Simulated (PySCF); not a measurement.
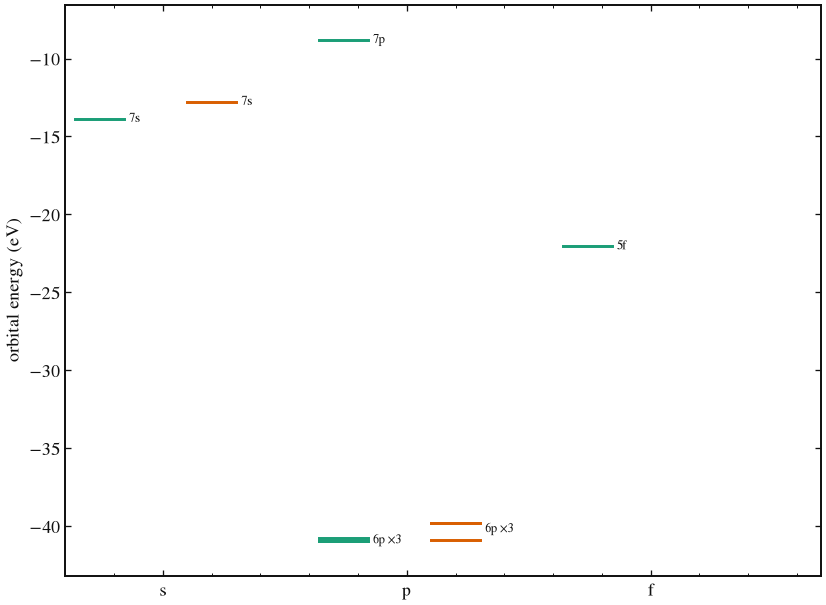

Fig. 1: Orbital energies of the mean field, from the top down to −41.0 eV, by angular momentum, α spin at the left of each column and β at the right; ×n counts the orbitals under one label. The highest filled orbital is 7p α at −8.81 eV, the lowest empty one d α at −6.95 eV.

# Atomic calculation for Pa⁺

Pa⁺, configuration 1s2 2s2 2p6 3s2 3p6 3d10 4s2 4p6 4d10 4f14 5s2 5p6 5d10 5f1 6s2 6p6 7s2 7p1, multiplicity 3. Computed at this level: unrestricted HF, ANO-RCC-VTZP, spin-free X2C-1e, Gaussian nucleus (PySCF).

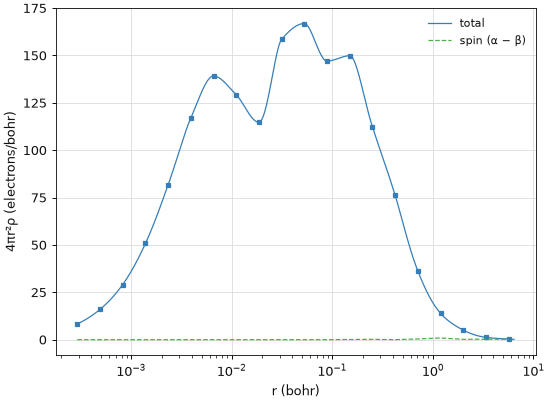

Fig. 2: Spherically averaged radial density 4πr²ρ of the mean field and its spin part; markers are the stored points, which are sparse, and the line is a monotone interpolation between them. The largest stored value is 167 electrons/bohr at r = 0.053 bohr. Root-mean-square radii of the shells: 5d 0.964, 5f 1.54, 6s 1.59, 6p 1.90, 7s 3.81, 7p 4.98 bohr.

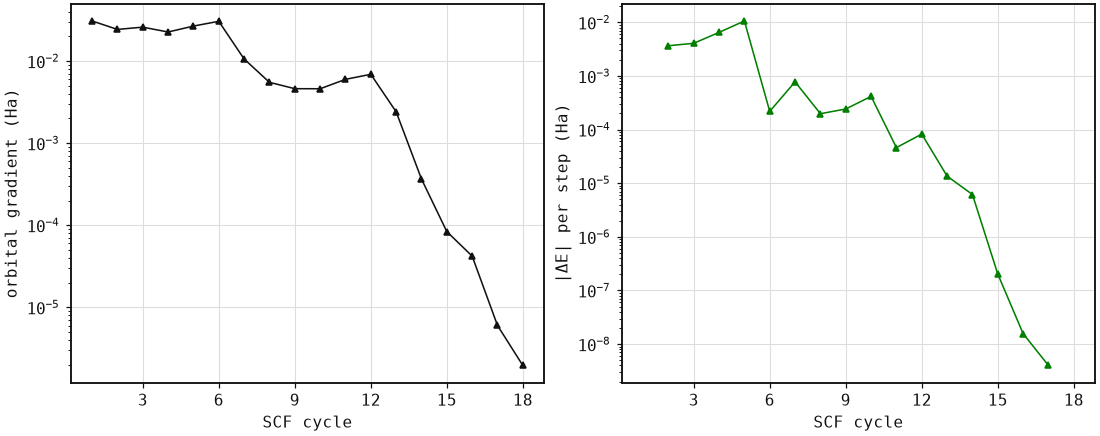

Fig. 3: Convergence: orbital gradient and change of the energy from step to step (the smallest changes aren't drawn) against the SCF cycle. The residual falls almost steadily, with no more than small rises or pauses. It goes from 0.031 to 2.0×10⁻⁶ in 18 steps.

Input and output of the run follow.

Input:
```python
from pyscf import gto, scf, dft, mp, cc
import basis_set_exchange as bse
mol = gto.M(atom="Pa 0 0 0", charge=1, spin=2, symmetry="D2h",
            basis=gto.basis.parse(bse.get_basis("ANO-RCC-VTZP", elements=["Pa"], fmt="nwchem")),
            nucmod="G")
mf = scf.UHF(mol).sfx2c1e()
mf.irrep_nelec = {'Ag': (13, 13), 'B1g': (3, 3), 'B2g': (3, 3), 'B3g': (3, 3), 'Au': (1, 1), 'B1u': (8, 7), 'B2u': (8, 7), 'B3u': (7, 7)}
mf.kernel()
```

The script is an equivalent of what the driver set up; the driver started from orbitals of its own, so the log can be shorter than this script's would be, and it computed the properties (radii, ⟨L²⟩, response) afterwards. It held the occupations shell by shell, which the script's counts by irreducible representation don't always enforce.

The program's output (extracts):
```
damping factor = 0
level_shift factor = 0
DIIS = <class 'pyscf.scf.diis.CDIIS'>
diis_start_cycle = 1
diis_space = 10
diis_damp = 0
SCF conv_tol = 1e-09
SCF conv_tol_grad = None
number electrons alpha = 46  beta = 44
cycle= 1 E= -27205.2014253442  delta_E= -0.00863  |g|= 0.0308  |ddm|= 0.131
cycle= 2 E= -27205.2050877342  delta_E= -0.00366  |g|= 0.0243  |ddm|= 0.114
cycle= 3 E= -27205.2091531673  delta_E= -0.00407  |g|= 0.0259  |ddm|= 0.122
cycle= 4 E= -27205.2026610223  delta_E= 0.00649  |g|= 0.0226  |ddm|= 0.201
cycle= 5 E= -27205.1920573568  delta_E= 0.0106  |g|= 0.0267  |ddm|= 0.567
cycle= 6 E= -27205.1918386195  delta_E= 0.000219  |g|= 0.0305  |ddm|= 0.0141
cycle= 7 E= -27205.1926156196  delta_E= -0.000777  |g|= 0.0106  |ddm|= 0.0482
cycle= 8 E= -27205.1928135241  delta_E= -0.000198  |g|= 0.00551  |ddm|= 0.0621
cycle= 9 E= -27205.1930556394  delta_E= -0.000242  |g|= 0.00461  |ddm|= 0.0509
cycle= 10 E= -27205.1934715551  delta_E= -0.000416  |g|= 0.0046  |ddm|= 0.13
cycle= 11 E= -27205.1935177165  delta_E= -4.62e-05  |g|= 0.00599  |ddm|= 0.0238
cycle= 12 E= -27205.1934352289  delta_E= 8.25e-05  |g|= 0.0069  |ddm|= 0.0323
cycle= 13 E= -27205.1934216483  delta_E= 1.36e-05  |g|= 0.00241  |ddm|= 0.0327
cycle= 14 E= -27205.1934154869  delta_E= 6.16e-06  |g|= 0.000366  |ddm|= 0.0164
cycle= 15 E= -27205.193415284  delta_E= 2.03e-07  |g|= 8.38e-05  |ddm|= 0.00359
cycle= 16 E= -27205.1934152683  delta_E= 1.57e-08  |g|= 4.21e-05  |ddm|= 0.00144
cycle= 17 E= -27205.1934152643  delta_E= 4.06e-09  |g|= 6.02e-06  |ddm|= 0.000532
cycle= 18 E= -27205.1934152644  delta_E= -8e-11  |g|= 1.96e-06  |ddm|= 5.07e-05
converged SCF energy = -27205.1934152644  <S^2> = 2.1818348  2S+1 = 3.1188682
```

Summary:

```tsv
quantity	value
outcome	converged
total energy	−27205.1934 hartree
⟨S²⟩	2.182
⟨L²⟩	14.95
SCF iterations	18
hardware	1 CPU thread, shared host
CPU time	64 s (integrals apart)
```

Remarks:

Radii and densities are those of the two-component orbitals, without the picture-change correction, so the innermost s shells come out slightly too small (about 1 % for 1s near Z = 40, more for heavier atoms). This is not the ground configuration of the species. ⟨L²⟩ departs from that of the intended term, so the determinant mixes terms. To bear in mind: unstable response matrix: no polarizability.
